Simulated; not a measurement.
## Geometry relaxation of Al₃₀Bi₂N₃₂ (part 1 of 2)

Al₃₀Bi₂N₃₂ (defect cell, 64 atoms in the cell), computed with DFT, PBEsol, PAW, plane waves.

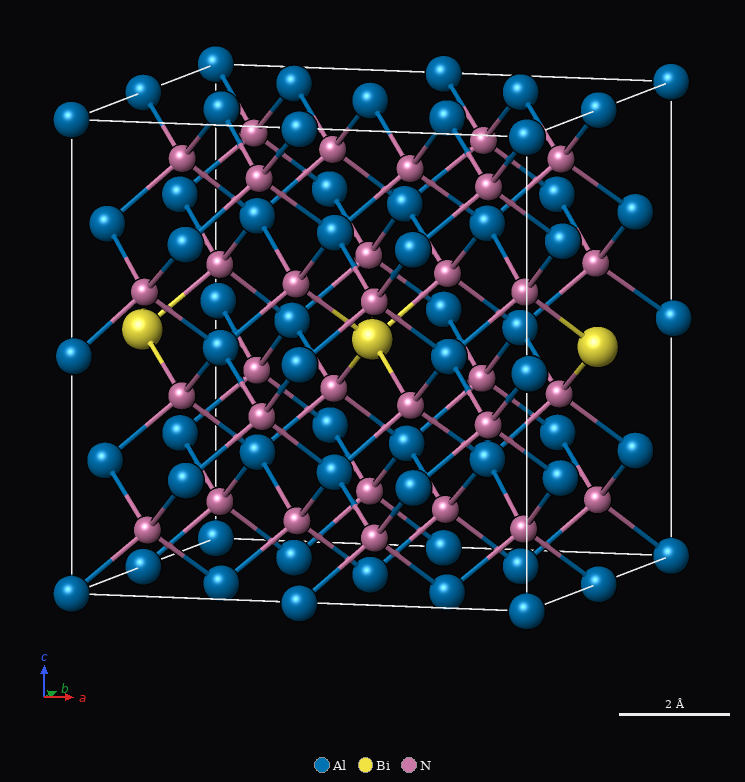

*The input geometry (ball-and-stick view of the cell of the calculation, seen slightly off an axis).*

Near neighbours in the crystal (not all of them lie inside the picture): Al has 4 N at 1.84 to 1.96 Å; Bi has 4 N at 1.85 to 1.93 Å; N has 4 Al at 1.84 to 1.96 Å; N has 3 Al at 1.85 to 1.94 Å and 1 Bi at 1.85 to 1.93 Å.

Input
```yaml
crystal:
  lattice:
    - [8.755444, 0.000000, 0.000000]
    - [0.000000, 8.755444, 0.000000]
    - [0.000000, 0.000000, 8.755444]
  atoms:
    - { symbol: Al, position: [0.999894, 0.999436, 0.999653] }
    - { symbol: Al, position: [0.004533, 0.001894, 0.500567] }
    - { symbol: Al, position: [0.999692, 0.497951, 0.998509] }
    - { symbol: Al, position: [0.500556, 0.998524, 0.997963] }
    - { symbol: Al, position: [0.500252, 0.000223, 0.500741] }
    - { symbol: Al, position: [0.497731, 0.498605, 0.000053] }
    - { symbol: Al, position: [0.249492, 0.250221, 0.001634] }
    - { symbol: Al, position: [0.248784, 0.247248, 0.498865] }
    - { symbol: Al, position: [0.251344, 0.748556, 0.997546] }
    - { symbol: Al, position: [0.246842, 0.748983, 0.497539] }
    - { symbol: Al, position: [0.745537, 0.249305, 0.001449] }
    - { symbol: Al, position: [0.749323, 0.249226, 0.498517] }
    - { symbol: Al, position: [0.750642, 0.743187, 0.998506] }
    - { symbol: Al, position: [0.748239, 0.746476, 0.501307] }
    - { symbol: Al, position: [0.251005, 0.999173, 0.247751] }
    - { symbol: Al, position: [0.249851, 0.999737, 0.745420] }
    - { symbol: Al, position: [0.249517, 0.501053, 0.248919] }
    - { symbol: Al, position: [0.249551, 0.498888, 0.747474] }
    - { symbol: Al, position: [0.750075, 0.000936, 0.250415] }
    - { symbol: Al, position: [0.749457, 0.998833, 0.752916] }
    - { symbol: Al, position: [0.754659, 0.500185, 0.252849] }
    - { symbol: Al, position: [0.753458, 0.502480, 0.749997] }
    - { symbol: Al, position: [0.994724, 0.248720, 0.251497] }
    - { symbol: Al, position: [0.998780, 0.251174, 0.750785] }
    - { symbol: Al, position: [0.001299, 0.747709, 0.251345] }
    - { symbol: Al, position: [0.999951, 0.750526, 0.754286] }
    - { symbol: Al, position: [0.498489, 0.248732, 0.245168] }
    - { symbol: Al, position: [0.498938, 0.249242, 0.750513] }
    - { symbol: Al, position: [0.497707, 0.751598, 0.247236] }
    - { symbol: Al, position: [0.495360, 0.745900, 0.753076] }
    - { symbol: Bi, position: [0.996213, 0.502118, 0.498393] }
    - { symbol: Bi, position: [0.501997, 0.499328, 0.496494] }
    - { symbol: N, position: [0.125471, 0.129598, 0.123555] }
    - { symbol: N, position: [0.120254, 0.125648, 0.625596] }
    - { symbol: N, position: [0.128228, 0.622756, 0.125930] }
    - { symbol: N, position: [0.127534, 0.624289, 0.625945] }
    - { symbol: N, position: [0.625706, 0.124204, 0.125864] }
    - { symbol: N, position: [0.625186, 0.124571, 0.624247] }
    - { symbol: N, position: [0.622622, 0.625642, 0.127389] }
    - { symbol: N, position: [0.627681, 0.624415, 0.625300] }
    - { symbol: N, position: [0.376529, 0.373046, 0.123676] }
    - { symbol: N, position: [0.374282, 0.373772, 0.623075] }
    - { symbol: N, position: [0.376279, 0.877882, 0.127206] }
    - { symbol: N, position: [0.375695, 0.873624, 0.625091] }
    - { symbol: N, position: [0.873868, 0.374699, 0.124686] }
    - { symbol: N, position: [0.876162, 0.375671, 0.624520] }
    - { symbol: N, position: [0.877868, 0.874340, 0.128245] }
    - { symbol: N, position: [0.873318, 0.876045, 0.626662] }
    - { symbol: N, position: [0.377447, 0.127261, 0.372527] }
    - { symbol: N, position: [0.372478, 0.123652, 0.874968] }
    - { symbol: N, position: [0.377679, 0.625286, 0.373709] }
    - { symbol: N, position: [0.374550, 0.627034, 0.877211] }
    - { symbol: N, position: [0.875611, 0.123550, 0.373651] }
    - { symbol: N, position: [0.876640, 0.122965, 0.875913] }
    - { symbol: N, position: [0.872225, 0.626293, 0.380145] }
    - { symbol: N, position: [0.877075, 0.623584, 0.875998] }
    - { symbol: N, position: [0.121569, 0.379960, 0.377074] }
    - { symbol: N, position: [0.123550, 0.376407, 0.878307] }
    - { symbol: N, position: [0.129583, 0.874291, 0.373625] }
    - { symbol: N, position: [0.124564, 0.871560, 0.873803] }
    - { symbol: N, position: [0.626151, 0.373201, 0.376592] }
    - { symbol: N, position: [0.623242, 0.378949, 0.875276] }
    - { symbol: N, position: [0.624099, 0.874248, 0.374953] }
    - { symbol: N, position: [0.626651, 0.876888, 0.876298] }
  symmetry: { detect: false }
kpoints:
  mp_grid: { grid: [1, 1, 1], shift: [0.25, 0.25, 0.25] }
hamiltonian:
  xc: pbesol
scf:
  occupations: { method: fermi_dirac, width: 0.01 }
relax:
  f_tol: 0.03
  max_steps: 80
  escape_saddle: false
  adjacent_minimum: "off"
output:
  forces: true
  eigenvalues: true
  populations: true
```

Hardware: 8 threads of Arm Neoverse-V2, 14 GiB of memory available, shared host.

Run as:
```bash
dft run in.yaml --threads 8 --pin off --max-ram 13300MiB --runs-dir r --events-out ev --progress --plain
```

What the program printed
```
Pseudopotentials: kind: paw
Functional definition: PBEsol
  exchange = pbesol_x
  correlation = pbesol_c
Crystal: 64 atoms, lattice volume = 671.173 Å³
Basis set: ecut = 420 eV, 13205 PW (Γ), exchange–correlation on 120×120×120 points (8 copies of the dense FFT grid, shifted against one another)
Bands: 204, of which v1, the nominal top of the filled ones, is band 140 counted from 1 (139 counted from 0)
Symmetry: 1 space group operations
k-points: 1
Non-local potential: Al, projectors of the file, l = 0: 2, l = 1: 2, l = 2: 1
Non-local potential: Bi, projectors of the file, l = 0: 2, l = 1: 2, l = 2: 2, l = 3: 2
Non-local potential: N, projectors of the file, l = 0: 2, l = 1: 2, l = 2: 1
PAW form: soft (Blöchl's): semilocal exchange-correlation on the pseudo side does not see the compensation charge
PAW frozen core: Al, regenerated for the run's functional, and the local potential with it (the file was generated under x = pbe(κ = 0.804, μ = 0.2195149727645171), c = pbe(β = 0.06672455060314922))
PAW frozen core: Bi, regenerated for the run's functional, and the local potential with it (the file was generated under x = pbe(κ = 0.804, μ = 0.2195149727645171), c = pbe(β = 0.06672455060314922))
PAW frozen core: N, regenerated for the run's functional, and the local potential with it (the file was generated under x = pbe(κ = 0.804, μ = 0.2195149727645171), c = pbe(β = 0.06672455060314922))
PAW one-centre angular grid: Al, 110 points (default); XC on 64 Gauss nodes
PAW one-centre angular grid: Bi, 590 points (default); XC on 64 Gauss nodes
PAW one-centre angular grid: N, 110 points (default); XC on 64 Gauss nodes
Initial density: superposition of atomic densities (neutral atoms: chi_scale 0, normalization atom), corrected by the library's trained network
Initial wavefunctions: pseudopotential atomic-orbital guess
Functional: x = pbesol(κ = 0.804, μ = 0.12345679012345678), c = pbesol(β = 0.046)
SCF iter   1: F=—  HF=-52398.908947 eV  |F-HF|=—  |Δ(HF+E_count)|=         —  Δρ=1.44e-2  dr2=2.26e0  ethr=1.77e-3  ⟨swp⟩=6.0  Hψ=921  notcnv=0  defer=32
preconditioner: auto → Kerker (q_TF=auto, 2.358 Å⁻¹)  [metal: Δε(μ)=0.021 eV  Ē_g=12.962 eV  σ=0.010 eV  W_gap=0.48  n_scr=146 (ndim 8)  ℏωp=23.1 eV  f_vac=0.000  D(μ)=77.35/eV (n_scr^D=1044)]
SCF iter   2: F=—  HF=-52398.534006 eV  |F-HF|=—  |Δ(HF+E_count)|=   3.75e-1  Δρ=6.72e-3  dr2=8.18e-1  ethr=8.08e-4  ⟨swp⟩=2.0  Hψ=242  notcnv=0  defer=51
SCF iter   3: F=—  HF=-52398.405039 eV  |F-HF|=—  |Δ(HF+E_count)|=   1.29e-1  Δρ=3.91e-3  dr2=4.06e-1  ethr=2.92e-4  ⟨swp⟩=3.0  Hψ=284  notcnv=0  defer=51
SCF iter   4: F=—  HF=-52398.370396 eV  |F-HF|=—  |Δ(HF+E_count)|=   3.46e-2  Δρ=1.75e-3  dr2=1.19e-1  ethr=1.45e-4  ⟨swp⟩=2.0  Hψ=155  notcnv=0  defer=51
SCF iter   5: F=—  HF=-52398.351428 eV  |F-HF|=—  |Δ(HF+E_count)|=   1.90e-2  Δρ=5.85e-4  dr2=2.33e-2  ethr=4.25e-5  ⟨swp⟩=2.0  Hψ=241  notcnv=0  defer=56
SCF iter   6: F=—  HF=-52398.346896 eV  |F-HF|=—  |Δ(HF+E_count)|=   4.53e-3  Δρ=2.76e-4  dr2=2.42e-3  ethr=8.30e-6  ⟨swp⟩=4.0  Hψ=220  notcnv=0  defer=56
SCF iter   7: F=—  HF=-52398.345032 eV  |F-HF|=—  |Δ(HF+E_count)|=   1.86e-3  Δρ=1.03e-4  dr2=2.71e-4  ethr=8.64e-7  ⟨swp⟩=3.0  Hψ=303  notcnv=0  defer=56
SCF iter   8: F=—  HF=-52398.344984 eV  |F-HF|=—  |Δ(HF+E_count)|=   4.82e-5  Δρ=3.65e-5  dr2=4.02e-5  ethr=9.66e-8  ⟨swp⟩=3.0  Hψ=255  notcnv=0  defer=56
SCF iter   9: F=-52398.344969 eV  HF=-52398.344975 eV  |F-HF|=5.91e-6  |Δ(HF+E_count)|=   9.40e-6  Δρ=1.81e-5  dr2=7.24e-6  ethr=8.04e-9  ⟨swp⟩=21.0  Hψ=1453  notcnv=0
SCF 1 converged in 9 iterations: F = -52398.344969 eV  dr2 = 7.24e-6
  greatest PAW one-centre occupation: 0.991 electrons in one spin orbital (limit 2), on the Bi atom at site 30 (counted from 0), in its partial waves of l = 2
relax step   1: F+E_penalty+E_count = -52398.34496887 eV  Δ(F+E_penalty+E_count) = +0.000e0 eV  max|allowed force component| = 5.199e0 eV/Å  Δτ_max = 0.0000 Å  (9 SCF iters, dr2 threshold 2.25e-5 eV, accepted)
Initial density: handed on by an earlier stage of this run
Initial wavefunctions: those handed on with the density
iter 1 solved again at ethr=8.63e-4 eV; its pass at ethr=3.10e-3 eV (dr2=2.42e0 eV) is discarded
SCF iter   1: F=—  HF=-52407.608850 eV  |F-HF|=—  |Δ(HF+E_count)|=         —  Δρ=1.68e-2  dr2=2.42e0  ethr=8.63e-4  ⟨swp⟩=1.0  Hψ=862  notcnv=0  defer=54
preconditioner: auto → Resta (q_TF=auto, 2.358 Å⁻¹)  ε∞=4.1  [insulator: Δε(μ)=0.625 eV  Ē_g=13.026 eV  σ=0.010 eV  W_gap=1.00  n_scr=146 (ndim 8)  ℏωp=23.1 eV  f_vac=0.000  D(μ)=0.00/eV (n_scr^D=0)  ε∞_Penn≈4.1]
SCF iter   2: F=—  HF=-52407.049769 eV  |F-HF|=—  |Δ(HF+E_count)|=   5.59e-1  Δρ=9.41e-3  dr2=8.32e-1  ethr=8.63e-4  ⟨swp⟩=2.0  Hψ=152  notcnv=0  defer=54
SCF iter   3: F=—  HF=-52406.789715 eV  |F-HF|=—  |Δ(HF+E_count)|=   2.60e-1  Δρ=1.37e-3  dr2=1.73e-2  ethr=2.97e-4  ⟨swp⟩=3.0  Hψ=342  notcnv=0  defer=57
SCF iter   4: F=—  HF=-52406.785053 eV  |F-HF|=—  |Δ(HF+E_count)|=   4.66e-3  Δρ=3.56e-4  dr2=8.32e-4  ethr=6.17e-6  ⟨swp⟩=3.0  Hψ=254  notcnv=0  defer=57
iter 5 did not close the SCF: its close was put off for the readings that it lacked (scf_convergence_deferred on its scf_iter line)
SCF iter   5: F=-52406.784945 eV  HF=-52406.784997 eV  |F-HF|=5.24e-5  |Δ(HF+E_count)|=   5.58e-5  Δρ=9.82e-5  dr2=8.18e-5  ethr=2.97e-7  ⟨swp⟩=2.0  Hψ=341  notcnv=0  defer=57
SCF iter   6: F=-52406.784983 eV  HF=-52406.784987 eV  |F-HF|=4.35e-6  |Δ(HF+E_count)|=   9.94e-6  Δρ=2.73e-5  dr2=6.16e-6  ethr=2.92e-8  ⟨swp⟩=16.0  Hψ=1387  notcnv=0
SCF 2 converged in 6 iterations: F = -52406.784983 eV  dr2 = 6.16e-6
relax step   2: F+E_penalty+E_count = -52406.78498292 eV  Δ(F+E_penalty+E_count) = -8.440e0 eV  max|allowed force component| = 2.960e0 eV/Å  Δτ_max = 0.1956 Å  (6 SCF iters, dr2 threshold 1.00e-4 eV, accepted)
preconditioner: auto → Resta (q_TF=auto, 2.358 Å⁻¹)  ε∞=3.9  [insulator: Δε(μ)=1.172 eV  Ē_g=14.048 eV  σ=0.010 eV  W_gap=1.00  n_scr=146 (ndim 8)  ℏωp=24.0 eV  f_vac=0.000  D(μ)=0.00/eV (n_scr^D=0)  ε∞_Penn≈3.9]
relax step   3: F+E_penalty+E_count = -52409.83731283 eV  Δ(F+E_penalty+E_count) = -3.052e0 eV  max|allowed force component| = 5.268e-1 eV/Å  Δτ_max = 0.1954 Å  (6 SCF iters, dr2 threshold 1.00e-4 eV, accepted)
preconditioner: auto → Resta (q_TF=auto, 2.358 Å⁻¹)  ε∞=3.9  [insulator: Δε(μ)=1.221 eV  Ē_g=14.055 eV  σ=0.010 eV  W_gap=1.00  n_scr=146 (ndim 8)  ℏωp=24.0 eV  f_vac=0.000  D(μ)=0.00/eV (n_scr^D=0)  ε∞_Penn≈3.9]
relax step   4: F+E_penalty+E_count = -52409.87205200 eV  Δ(F+E_penalty+E_count) = -3.474e-2 eV  max|allowed force component| = 6.305e-1 eV/Å  Δτ_max = 0.1025 Å  (6 SCF iters, dr2 threshold 1.73e-5 eV, accepted)
preconditioner: auto → Resta (q_TF=auto, 2.358 Å⁻¹)  ε∞=3.9  [insulator: Δε(μ)=1.347 eV  Ē_g=14.058 eV  σ=0.010 eV  W_gap=1.00  n_scr=146 (ndim 8)  ℏωp=24.0 eV  f_vac=0.000  D(μ)=0.00/eV (n_scr^D=0)  ε∞_Penn≈3.9]
relax step   5: F+E_penalty+E_count = -52409.93828987 eV  Δ(F+E_penalty+E_count) = -6.624e-2 eV  max|allowed force component| = 1.312e-1 eV/Å  Δτ_max = 0.0860 Å  (6 SCF iters, dr2 threshold 2.48e-5 eV, accepted)
preconditioner: auto → Resta (q_TF=auto, 2.358 Å⁻¹)  ε∞=3.9  [insulator: Δε(μ)=1.336 eV  Ē_g=14.057 eV  σ=0.010 eV  W_gap=1.00  n_scr=146 (ndim 8)  ℏωp=24.0 eV  f_vac=0.000  D(μ)=0.00/eV (n_scr^D=0)  ε∞_Penn≈3.9]
SCF iter   6: F=-52409.937683 eV  HF=-52409.937683 eV  |F-HF|=1.45e-8  |Δ(HF+E_count)|=   6.81e-8  Δρ=1.75e-6  dr2=2.40e-8  ethr=1.46e-10  ⟨swp⟩=11.0  Hψ=1089  notcnv=0
SCF 6 converged in 6 iterations: F = -52409.937683 eV  dr2 = 2.40e-8
  greatest PAW one-centre occupation: 0.988 electrons in one spin orbital (limit 2), on the Bi atom at site 31 (counted from 0), in its partial waves of l = 2
relax step   6: F+E_penalty+E_count = -52409.93768250 eV  Δ(F+E_penalty+E_count) = +6.074e-4 eV  max|allowed force component| = 1.384e-1 eV/Å  Δτ_max = 0.0169 Å  (6 SCF iters, dr2 threshold 1.08e-6 eV, rejected (line search))
SCF iter   1: F=—  HF=-52409.948962 eV  |F-HF|=—  |Δ(HF+E_count)|=         —  Δρ=1.38e-3  dr2=1.81e-2  ethr=7.90e-5  ⟨swp⟩=3.0  Hψ=361  notcnv=0  defer=55
preconditioner: auto → Resta (q_TF=auto, 2.358 Å⁻¹)  ε∞=3.9  [insulator: Δε(μ)=1.331 eV  Ē_g=14.057 eV  σ=0.010 eV  W_gap=1.00  n_scr=146 (ndim 8)  ℏωp=24.0 eV  f_vac=0.000  D(μ)=0.00/eV (n_scr^D=0)  ε∞_Penn≈3.9]
SCF iter   2: F=—  HF=-52409.945340 eV  |F-HF|=—  |Δ(HF+E_count)|=   3.62e-3  Δρ=6.15e-4  dr2=3.93e-3  ethr=6.48e-6  ⟨swp⟩=2.0  Hψ=242  notcnv=0  defer=55
SCF iter   3: F=—  HF=-52409.944296 eV  |F-HF|=—  |Δ(HF+E_count)|=   1.04e-3  Δρ=9.92e-5  dr2=8.60e-5  ethr=1.40e-6  ⟨swp⟩=2.0  Hψ=247  notcnv=0  defer=55
SCF iter   4: F=—  HF=-52409.943332 eV  |F-HF|=—  |Δ(HF+E_count)|=   9.64e-4  Δρ=2.30e-5  dr2=4.10e-6  ethr=3.07e-8  ⟨swp⟩=3.0  Hψ=289  notcnv=0  defer=55
SCF iter   5: F=—  HF=-52409.943331 eV  |F-HF|=—  |Δ(HF+E_count)|=   8.82e-7  Δρ=5.24e-6  dr2=2.40e-7  ethr=1.46e-9  ⟨swp⟩=2.0  Hψ=289  notcnv=0  defer=55
SCF iter   6: F=-52409.943331 eV  HF=-52409.943331 eV  |F-HF|=8.21e-9  |Δ(HF+E_count)|=   3.84e-8  Δρ=1.40e-6  dr2=1.41e-8  ethr=3.57e-11  ⟨swp⟩=13.0  Hψ=1108  notcnv=0
SCF 7 converged in 6 iterations: F = -52409.943331 eV  dr2 = 1.41e-8
  greatest PAW one-centre occupation: 0.988 electrons in one spin orbital (limit 2), on the Bi atom at site 30 (counted from 0), in its partial waves of l = 2
relax step   7: F+E_penalty+E_count = -52409.94333084 eV  Δ(F+E_penalty+E_count) = -5.041e-3 eV  max|allowed force component| = 3.327e-2 eV/Å  Δτ_max = 0.0082 Å  (6 SCF iters, accepted)
SCF iter   1: F=—  HF=-52409.946853 eV  |F-HF|=—  |Δ(HF+E_count)|=         —  Δρ=8.67e-4  dr2=6.63e-3  ethr=3.00e-5  ⟨swp⟩=3.0  Hψ=391  notcnv=0  defer=55
preconditioner: auto → Resta (q_TF=auto, 2.358 Å⁻¹)  ε∞=3.9  [insulator: Δε(μ)=1.322 eV  Ē_g=14.056 eV  σ=0.010 eV  W_gap=1.00  n_scr=146 (ndim 8)  ℏωp=24.0 eV  f_vac=0.000  D(μ)=0.00/eV (n_scr^D=0)  ε∞_Penn≈3.9]
SCF iter   2: F=—  HF=-52409.945546 eV  |F-HF|=—  |Δ(HF+E_count)|=   1.31e-3  Δρ=3.78e-4  dr2=1.30e-3  ethr=2.37e-6  ⟨swp⟩=2.0  Hψ=381  notcnv=0  defer=55
SCF iter   3: F=—  HF=-52409.945191 eV  |F-HF|=—  |Δ(HF+E_count)|=   3.55e-4  Δρ=7.16e-5  dr2=4.61e-5  ethr=4.65e-7  ⟨swp⟩=2.0  Hψ=207  notcnv=0  defer=55
SCF iter   4: F=—  HF=-52409.944253 eV  |F-HF|=—  |Δ(HF+E_count)|=   9.38e-4  Δρ=1.47e-5  dr2=1.30e-6  ethr=1.65e-8  ⟨swp⟩=2.0  Hψ=246  notcnv=0  defer=55
iter 5 did not close the SCF: its close was put off for the readings that it lacked (scf_convergence_deferred on its scf_iter line)
SCF iter   5: F=-52409.944253 eV  HF=-52409.944253 eV  |F-HF|=3.74e-8  |Δ(HF+E_count)|=   1.64e-7  Δρ=2.99e-6  dr2=7.48e-8  ethr=4.66e-10  ⟨swp⟩=2.0  Hψ=289  notcnv=0  defer=55
SCF iter   6: F=-52409.944253 eV  HF=-52409.944253 eV  |F-HF|=4.47e-9  |Δ(HF+E_count)|=   1.17e-8  Δρ=8.82e-7  dr2=6.07e-9  ethr=2.67e-11  ⟨swp⟩=11.0  Hψ=1103  notcnv=0
SCF 8 converged in 6 iterations: F = -52409.944253 eV  dr2 = 6.07e-9
relax step   8: F+E_penalty+E_count = -52409.94425300 eV  Δ(F+E_penalty+E_count) = -9.222e-4 eV  max|allowed force component| = 1.507e-2 eV/Å  Δτ_max = 0.0108 Å  (6 SCF iters, accepted)
```

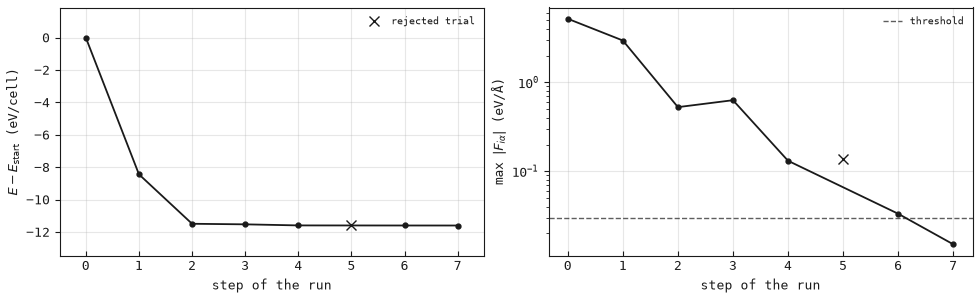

*Progress of the relaxation, step by step (the first geometry is step 0 here and step 1 in the log).*
